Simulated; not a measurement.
## From PBE to G0W0: As2PtS2 (heterobilayer)

Aim: the quasiparticle gap of As2PtS2 (heterobilayer), starting from PBE.

Main program and level: unnamed code; PBE, then G0W0 on it, plane waves, PAW.

## (1) Starting point

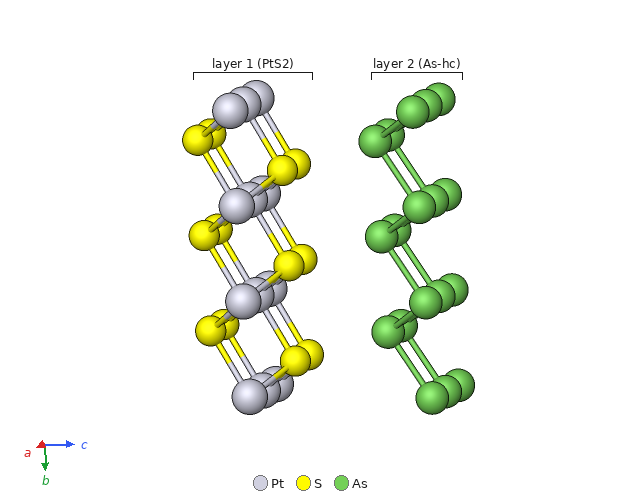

Start, viewed from the side, with the c axis across the page; platinum light grey, sulfur yellow, arsenic green. 2×3×1 cells are drawn. Bonds to atoms that aren't drawn are left out. Some periodic images of atoms are drawn too.

The cell holds 5 atoms: 1 Pt, 2 S and 2 As. Cell: a = 3.590 Å, b = 3.590 Å, c = 41.300 Å, α = 90.0°, β = 90.0°, γ = 120.0°. Regions: layer 1 (PtS2), 3 atoms (1 Pt and 2 S); layer 2 (As-hc), 2 atoms (2 As). Vacuum lies along c.

The start is a generated structure, not a measured one. At the settings of the band run the largest force is still 0.13 eV/Å. Spin-orbit coupling is left out unless a step names it. The Coulomb interaction is cut off across the vacuum.

## (2) Relaxation

A relaxation at this level of theory: leftover forces would pass straight into the levels.

This step: DFT, PBE-D3(BJ), plane waves, PAW; PAW set soft_1.

Input file input.yaml:

```yaml
crystal:
  lattice:
    - [3.59, 0.0, 0.0]
    - [-1.795, 3.1090311996, 0.0]
    - [0.0, 0.0, 41.3]
  atoms:
    - { symbol: Pt, position: [0.0, 0.0, 0.4449152542] }
    - { symbol: S, position: [0.3333333333, 0.6666666667, 0.4749394673] }
    - { symbol: S, position: [0.6666666667, 0.3333333333, 0.4148910411] }
    - { symbol: As, position: [0.0, 0.0, 0.5851089589] }
    - { symbol: As, position: [0.6666666667, 0.3333333333, 0.5512106537] }
  periodic: [true, true, false]
kpoints:
  mp_grid: { grid: [6, 6, 1] }
hamiltonian:
  xc: pbe
  dispersion: d3bj
  pseudopotentials: { kind: paw, paw: { folder: soft_1 } }
scf:
  occupations: { method: fermi_dirac, width: 0.02 }
relax:
  f_tol: 0.01
  max_steps: 100
  cell: {}
output:
  write_density: true
  write_potential: true
  elf: true
  volumetric_format: npy
```

Launch:

```
$ dft run input.yaml --threads 4 --pin off --max-ram 17510MiB --backend cpu --events-out ev --progress --plain --runs-dir out
```

Numbers of over 12 decimals in the logs are rounded to 6 here.

Log:

```text
Engine: dft, aarch64-unknown-linux-gnu
Pseudopotentials: kind: paw
Pseudopotential: Pt, paw, valence charge 18, recommended cutoff 420 eV (normal), soft_1/Pt.paw
Pseudopotential: S, paw, valence charge 6, recommended cutoff 420 eV (normal), soft_1/S.paw
Pseudopotential: As, paw, valence charge 15, recommended cutoff 420 eV (normal), soft_1/As.paw
Functional definition: PBE
  parameter kappa = 0.804
  parameter beta = 0.066725
  exchange = pbe_x(kappa = kappa, mu = beta*pi^2/3)
  correlation = pbe_c(beta = beta)
Crystal: 5 atoms, lattice volume = 460.967 Å³
Basis set: ecut = 420 eV, 8845 PW (Γ), exchange–correlation on 48×48×576 points (8 copies of the dense FFT grid, shifted against one another)
Bands: 36, of which v1, the nominal top of the filled ones, is band 30 counted from 1 (29 counted from 0)
Symmetry: 6 space group operations
Space group: P3m1 (ITA 156), of the structure as read, at distance tolerance 7.7e-5 Å
k-points: 7 of 36 (time reversal used)
Non-local potential: Pt, projectors of the file, l = 0: 3, l = 1: 2, l = 2: 2, l = 3: 1
Non-local potential: S, projectors of the file, l = 0: 2, l = 1: 2, l = 2: 1
Non-local potential: As, projectors of the file, l = 0: 2, l = 1: 2, l = 2: 3, l = 3: 1
PAW form: soft (Blöchl's): semilocal exchange-correlation on the pseudo side does not see the compensation charge
PAW one-centre angular grid: Pt, 590 points (default); XC on 64 Gauss nodes
PAW one-centre angular grid: S, 110 points (default); XC on 64 Gauss nodes
PAW one-centre angular grid: As, 590 points (default); XC on 64 Gauss nodes
Initial wavefunctions: pseudopotential atomic-orbital guess
Functional: x = pbe(κ = 0.804, μ = 0.219515), c = pbe(β = 0.066725)
SCF iter   1: F=—  HF=-24045.052850 eV  |F-HF|=—  |Δ(HF+E_count)|=         —  Δρ=3.69e-2  dr2=7.80e0  ethr=3.10e-3  ⟨swp⟩=15.9  Hψ=1727  notcnv=0
preconditioner: auto → Resta (q_TF=auto, 1.942 Å⁻¹)  ε∞=2.3  [insulator: Δε(μ)=1.218 eV  Ē_g=8.456 eV  σ=0.020 eV  W_gap=1.00  n_scr=24 (ndim 8)  ℏωp=9.8 eV  f_vac=0.737  D(μ)=0.00/eV (n_scr^D=0)  ε∞_Penn≈2.3  vacuum switching on, ρ_ref=5.2e-3 e/Å³]
SCF iter   2: F=—  HF=-24044.554152 eV  |F-HF|=—  |Δ(HF+E_count)|=   4.99e-1  Δρ=2.31e-2  dr2=5.57e0  ethr=3.10e-3  ⟨swp⟩=4.6  Hψ=747  notcnv=0  defer=10
preconditioner: auto → LDOS  [insulator: Δε(μ)=0.215 eV  Ē_g=8.900 eV  σ=0.020 eV  W_gap=0.99  n_scr=24 (ndim 8)  ℏωp=9.8 eV  f_vac=0.738  D(μ)=0.10/eV (n_scr^D=2)  ε∞_Penn≈2.2  β→1.0]
SCF iter   3: F=—  HF=-24043.684403 eV  |F-HF|=—  |Δ(HF+E_count)|=   8.70e-1  Δρ=4.95e-3  dr2=5.61e-2  ethr=3.10e-3  ⟨swp⟩=4.0  Hψ=554  notcnv=0  defer=6
SCF iter   4: F=—  HF=-24043.717264 eV  |F-HF|=—  |Δ(HF+E_count)|=   3.29e-2  Δρ=2.93e-3  dr2=4.06e-1  ethr=9.34e-5  ⟨swp⟩=5.3  Hψ=760  notcnv=0  defer=10
SCF iter   5: F=—  HF=-24043.682707 eV  |F-HF|=—  |Δ(HF+E_count)|=   3.46e-2  Δρ=9.06e-4  dr2=2.04e-2  ethr=9.34e-5  ⟨swp⟩=4.6  Hψ=454  notcnv=0  defer=10
SCF iter   6: F=—  HF=-24043.679695 eV  |F-HF|=—  |Δ(HF+E_count)|=   3.01e-3  Δρ=3.88e-4  dr2=4.87e-3  ethr=3.40e-5  ⟨swp⟩=4.0  Hψ=482  notcnv=0  defer=8
SCF iter   7: F=—  HF=-24043.679220 eV  |F-HF|=—  |Δ(HF+E_count)|=   4.76e-4  Δρ=1.84e-4  dr2=1.05e-3  ethr=8.12e-6  ⟨swp⟩=2.6  Hψ=364  notcnv=0  defer=8
SCF iter   8: F=—  HF=-24043.679166 eV  |F-HF|=—  |Δ(HF+E_count)|=   5.31e-5  Δρ=6.23e-5  dr2=6.63e-5  ethr=1.74e-6  ⟨swp⟩=2.4  Hψ=331  notcnv=0  defer=8
SCF iter   9: F=—  HF=-24043.679232 eV  |F-HF|=—  |Δ(HF+E_count)|=   6.52e-5  Δρ=2.51e-5  dr2=5.17e-6  ethr=1.11e-7  ⟨swp⟩=3.0  Hψ=389  notcnv=0  defer=8
SCF iter  10: F=—  HF=-24043.679233 eV  |F-HF|=—  |Δ(HF+E_count)|=   1.39e-6  Δρ=7.96e-6  dr2=8.64e-7  ethr=8.61e-9  ⟨swp⟩=3.3  Hψ=508  notcnv=0  defer=8
SCF iter  11: F=—  HF=-24043.679233 eV  |F-HF|=—  |Δ(HF+E_count)|=   1.61e-7  Δρ=3.98e-6  dr2=1.10e-7  ethr=1.44e-9  ⟨swp⟩=2.9  Hψ=437  notcnv=0  defer=8
SCF iter  12: F=-24043.679233 eV  HF=-24043.679233 eV  |F-HF|=3.14e-9  |Δ(HF+E_count)|=   1.69e-8  Δρ=9.96e-7  dr2=7.79e-9  ethr=1.67e-10  ⟨swp⟩=14.9  Hψ=2335  notcnv=0
SCF 1 converged in 12 iterations: F = -24043.679233 eV  dr2 = 7.79e-9
  greatest PAW one-centre occupation: 1.000 electrons in one spin orbital (limit 2), on the Pt atom at site 0 (counted from 0), in its partial waves of l = 0
relax step   1: F+E_penalty+E_count = -24043.67923293 eV  Δ(F+E_penalty+E_count) = +0.000e0 eV  max|allowed force component| = 2.792e-1 eV/Å  Δτ_max = 0.0000 Å  P = -2.416 N/m  Ω = 460.967 Å³  fix = [c, alpha, beta]  reactions: c +0.000 N/m  (12 SCF iters, dr2 threshold 1.00e-7 eV, accepted)
[... from here on, the SCF cycles and remarks between the steps are left out ...]
relax step   2: F+E_penalty+E_count = -24043.73209380 eV  Δ(F+E_penalty+E_count) = -5.286e-2 eV  max|allowed force component| = 1.171e-1 eV/Å  Δτ_max = 0.1931 Å  P = +0.323 N/m  Ω = 453.964 Å³  energy of the carried Pulay correction = +3.458e-4 eV  fix = [c, alpha, beta]  reactions: c +0.000 N/m  (10 SCF iters, dr2 threshold 5.00e-7 eV, accepted)
relax step   3: F+E_penalty+E_count = -24043.76561925 eV  Δ(F+E_penalty+E_count) = -3.353e-2 eV  max|allowed force component| = 1.092e-1 eV/Å  Δτ_max = 0.1945 Å  P = +0.768 N/m  Ω = 455.318 Å³  energy of the carried Pulay correction = +2.785e-4 eV  fix = [c, alpha, beta]  reactions: c +0.000 N/m  (11 SCF iters, dr2 threshold 5.00e-7 eV, accepted)
relax step   4: F+E_penalty+E_count = -24043.79763919 eV  Δ(F+E_penalty+E_count) = -3.202e-2 eV  max|allowed force component| = 1.503e-1 eV/Å  Δτ_max = 0.1989 Å  P = +0.409 N/m  Ω = 460.191 Å³  energy of the carried Pulay correction = +3.804e-5 eV  fix = [c, alpha, beta]  reactions: c +0.000 N/m  (10 SCF iters, dr2 threshold 5.00e-7 eV, accepted)
relax step   5: F+E_penalty+E_count = -24043.77842799 eV  Δ(F+E_penalty+E_count) = +1.921e-2 eV  max|allowed force component| = 2.397e-1 eV/Å  Δτ_max = 0.1925 Å  P = +0.117 N/m  Ω = 467.280 Å³  energy of the carried Pulay correction = -3.073e-4 eV  fix = [c, alpha, beta]  (10 SCF iters, dr2 threshold 5.00e-7 eV, rejected (line search))
relax step   6: F+E_penalty+E_count = -24043.79631526 eV  Δ(F+E_penalty+E_count) = +1.324e-3 eV  max|allowed force component| = 5.758e-2 eV/Å  Δτ_max = 0.0373 Å  P = -1.042 N/m  Ω = 468.373 Å³  energy of the carried Pulay correction = -3.600e-4 eV  fix = [c, alpha, beta]  (16 SCF iters, rejected (line search))
relax step   7: F+E_penalty+E_count = -24043.79993811 eV  Δ(F+E_penalty+E_count) = -2.299e-3 eV  max|allowed force component| = 2.645e-2 eV/Å  Δτ_max = 0.0182 Å  P = +0.170 N/m  Ω = 461.862 Å³  energy of the carried Pulay correction = -4.383e-5 eV  fix = [c, alpha, beta]  reactions: c +0.000 N/m  (14 SCF iters, accepted)
relax step   8: F+E_penalty+E_count = -24043.80115039 eV  Δ(F+E_penalty+E_count) = -1.212e-3 eV  max|allowed force component| = 3.236e-2 eV/Å  Δτ_max = 0.0375 Å  P = -0.237 N/m  Ω = 464.598 Å³  energy of the carried Pulay correction = -1.773e-4 eV  fix = [c, alpha, beta]  reactions: c -0.000 N/m  (9 SCF iters, dr2 threshold 4.37e-8 eV, accepted)
relax step   9: F+E_penalty+E_count = -24043.80137445 eV  Δ(F+E_penalty+E_count) = -2.241e-4 eV  max|allowed force component| = 1.871e-3 eV/Å  Δτ_max = 0.0028 Å  P = -0.005 N/m  Ω = 463.767 Å³  energy of the carried Pulay correction = -1.368e-4 eV  fix = [c, alpha, beta]  reactions: c -0.000 N/m  (7 SCF iters, dr2 threshold 6.54e-8 eV, accepted)
relax step  10: F+E_penalty+E_count = -24043.80152667 eV  Δ(F+E_penalty+E_count) = -1.522e-4 eV  max|allowed force component| = 1.762e-3 eV/Å  Δτ_max = 0.0000 Å  P = -0.002 N/m  Ω = 463.767 Å³  fix = [c, alpha, beta]  reactions: c -0.000 N/m  stress off target by 2.21e-3 N/m on what of the cell is left free  SCF on the basis re-selected at this cell (its energy is not comparable with the rows above)  (8 SCF iters)
basis re-selected at this cell: Δ(F+E_penalty+E_count) = -1.522e-4 eV, ΔP = +0.002 N/m vs the last step (what re-selecting the basis moved, of the pressure what is left beyond the Pulay correction that the steps carried, after the strain that the cell walked since its last selection, with what the two solves' SCF thresholds leave and, on support functions, any second-order correction that the steps lacked; it is no measure of the basis error at this ecutwfc). The dense FFT grid was sized anew with the basis: this SCF ran on 25×25×288 points, the steps before it on 24×24×288, so part of this shift can come from that change (see relax.cell in the input reference). [rest of the remark cut]
SCF converged after 8 iterations
Free energy (F): -24043.801527 eV
Harris-Foulkes:  -24043.801527 eV  (|F-HF|=8.00e-11)
Internal energy: -24043.801527 eV  (E = F + TS)
E sigma→0 (E₀):  -24043.801527 eV
Entropy (-TS):   -0.000000 eV (-0.000 meV/atom)
Fermi energy:    -4.655310 eV
--- Per-component energies (eV) ---
  E_band       = -1726.637736
  E_kinetic    = 999.340819
  E_local      = -232722.195302  (includes V_loc(G=0)·N_el)
  E_nonlocal   = -513.848116
  E_hartree    = 115827.029085
  E_xc         = -549.961544
  E_vxc        = -582.967212  (∫ρ·V_xc dr)
  E_paw        = -14727.217538  (= ΣΔE_a)
  E_vpaw       = -561.026868  (= ΣTr[D̂ρ^β])
  E_aug_tail   = 0.001120  (compensation charges beyond the density's cutoff)
  E_ewald      = 107644.757078
  E_disp       = -1.707127  (pairwise vdW)
  E_smearing   = -0.000000  (= −TS)
  E_closure    = -0.000000  (closes the sum)
  Σ components = -24043.801527   (vs F -24043.801527, Δ=0.00e0)
--- Forces (eV/Å), atoms counted from 1 ---
  atom   1  Pt     0.00000000    -0.00000000    -0.00048298
  atom   2  S      0.00000000    -0.00000000     0.00176199
  atom   3  S     -0.00000000     0.00000000    -0.00086592
  atom   4  As    -0.00000000    -0.00000000     0.00014311
  atom   5  As     0.00000000     0.00000000    -0.00055726
  max |Σ_I F_I| component: 1.06e-6 eV/Å
--- 2D stress c σ (N/m, compression-positive) ---
       -0.002212      -0.000000      -0.000000
       -0.000000      -0.002212       0.000000
       -0.000000       0.000000      -0.000000
  P = ½ c Tr σ = -0.0022 N/m
--- Band table (eV; the first three rows and the last of 7) ---
  k-point 0: bands = [... 26 lower, -6.6893, -5.7729, -5.7729, -4.9106, -3.2980, -3.2980, -3.2020, -2.0447, ... 2 higher]
  k-point 1: bands = [... 26 lower, -6.7560, -6.3608, -6.2813, -5.2414, -3.8460, -3.5475, -2.9492, -1.4594, ... 2 higher]
  k-point 2: bands = [... 26 lower, -7.5229, -6.9796, -6.9366, -5.9175, -4.3600, -3.5964, -2.9440, -1.6360, ... 2 higher]
  k-point 6: bands = [... 26 lower, -7.9131, -7.3057, -7.0875, -6.7994, -4.3357, -3.8074, -2.5450, -1.1839, ... 2 higher]
  the weakly bound empty levels are not read free of the cell's end (no_gap_told)
--- Relaxed structure (9 steps of the walk, 7 accepted, 1 SCFs on fresh bases) ---
  F+E_penalty+E_count = -24043.80152667 eV   max|allowed force component| = 1.762e-3 eV/Å   (the final SCF, on the basis selected at the relaxed cell)
  cell:  # Å, volume = 463.7673 Å³
    - [3.600889, 0, 0]
    - [-1.800444, 3.118461, 0]
    - [0, 0, 41.3]
  atoms:
    - { symbol: Pt, position: [-2.3684757860264052e-17, -1.480297366145334e-17, 0.455255] }
    - { symbol: S, position: [0.333333, 0.666667, 0.484258] }
    - { symbol: S, position: [0.666667, 0.333333, 0.425521] }
    - { symbol: As, position: [-2.3684757860264052e-17, -1.480297366145334e-17, 0.569491] }
    - { symbol: As, position: [0.666667, 0.333333, 0.536540] }
```

It took 37 s on 4 threads of Arm Neoverse V1, shared host; peak memory 0.84 GiB.

Relaxation path:

```csv
step,energy less that of the first step (eV),largest force component (eV/Å),volume (Å³)
1,0.0000,0.2792,460.97
2,-0.0529,0.1171,453.96
3,-0.0864,0.1092,455.32
4,-0.1184,0.1503,460.19
5,-0.0992,0.2397,467.28
6,-0.1171,0.0576,468.37
7,-0.1207,0.0264,461.86
8,-0.1219,0.0324,464.60
9,-0.1221,0.0019,463.77
10*,-0.1223,0.0018,463.77
```

Relaxation steps marked * repeat the geometry before them on a plane-wave basis chosen anew for their cell, so energy and pressure can jump there. Relaxation steps 5, 6 were tried and not accepted.

The run keeps the 6 symmetry operations that it works with, so distortions that break them were not tested.

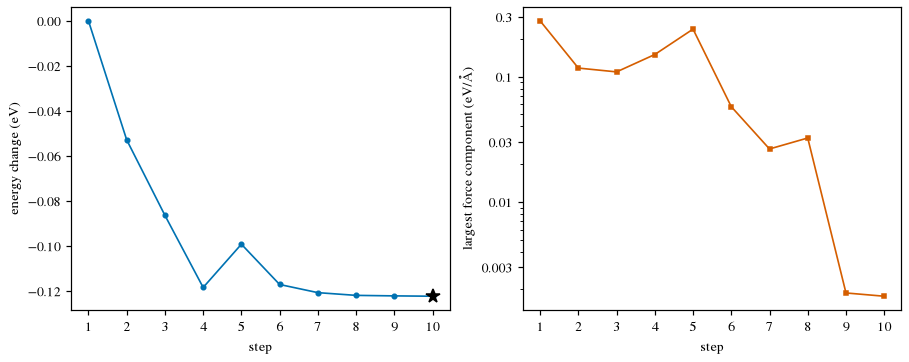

Energy and largest force along the relaxation. Stars mark steps on a basis chosen anew.

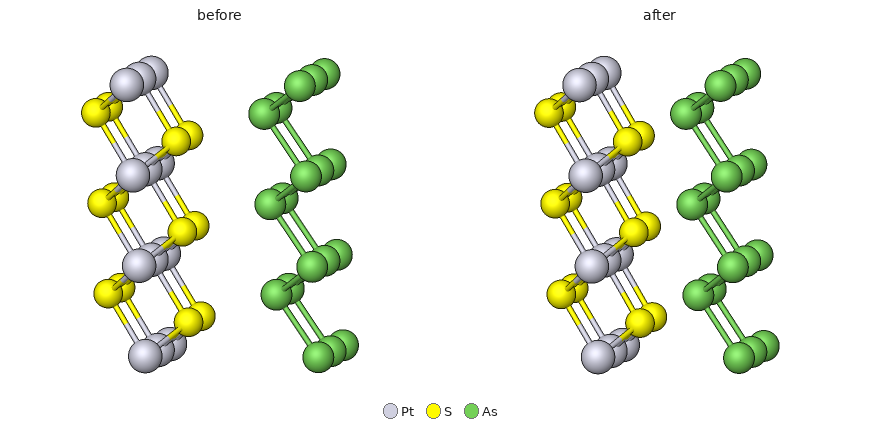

Before and after, at one scale. Bonds to atoms that aren't drawn are left out.

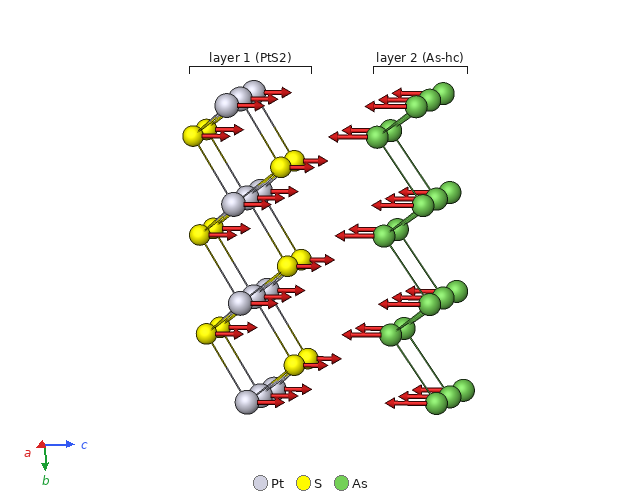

Displacements in the relaxation, exaggerated, measured against the changing cell; the longest in the cell stands for 0.65 Å. Bonds to atoms that aren't drawn are left out. 2×3×1 cells are drawn. Some periodic images of atoms are drawn too.

```
cell as run  before  after  change
      a (Å)   3.590  3.601  +0.3 %
      b (Å)   3.590  3.601  +0.3 %
```

The atoms that moved most (Å, along periodic axes as changes of fractional coordinates times the final cell, across vacuum about the mean position):

```csv
atom,dx,dy,dz,length
As4,0.000,0.000,-0.645,0.645
As5,0.000,0.000,-0.606,0.606
S3,0.000,0.000,0.439,0.439
Pt1,0.000,0.000,0.427,0.427
S2,0.000,0.000,0.385,0.385
```

The relaxed structure:

```cif
data_structure
_symmetry_space_group_name_H-M 'P 1'
_symmetry_Int_Tables_number 1
_cell_length_a 3.6009
_cell_length_b 3.6009
_cell_length_c 41.3000
_cell_angle_alpha 90.000
_cell_angle_beta 90.000
_cell_angle_gamma 120.000
_cell_volume 463.77
loop_
_atom_site_label
_atom_site_type_symbol
_atom_site_fract_x
_atom_site_fract_y
_atom_site_fract_z
_atom_site_occupancy
Pt1 Pt 0.00000 0.00000 0.45526 1
S2 S 0.33333 0.66667 0.48426 1
S3 S 0.66667 0.33333 0.42552 1
As4 As 0.00000 0.00000 0.56949 1
As5 As 0.66667 0.33333 0.53654 1
```

(Continued in part 2 of 2.)

[Paths, hosts, dates, memory and timing lines, banners, echoed tables and standing remarks are left out of the program output.]

[Logs are printed without paths, hosts, clocks, repeated set-up lines and the standing remarks that a program may print on its own settings, such as how far it seeks lower states.]

[Runs of the session that timed out or met a known fault of the program may be left out.]

[Cells called generated may have been cut or substituted from an entry of the Crystallography Open Database or the Materials Project.]

[Hosts, paths, dates, database ids (printed as entryN), source tags and the programs' standing remarks are cut or masked in the printed files.]
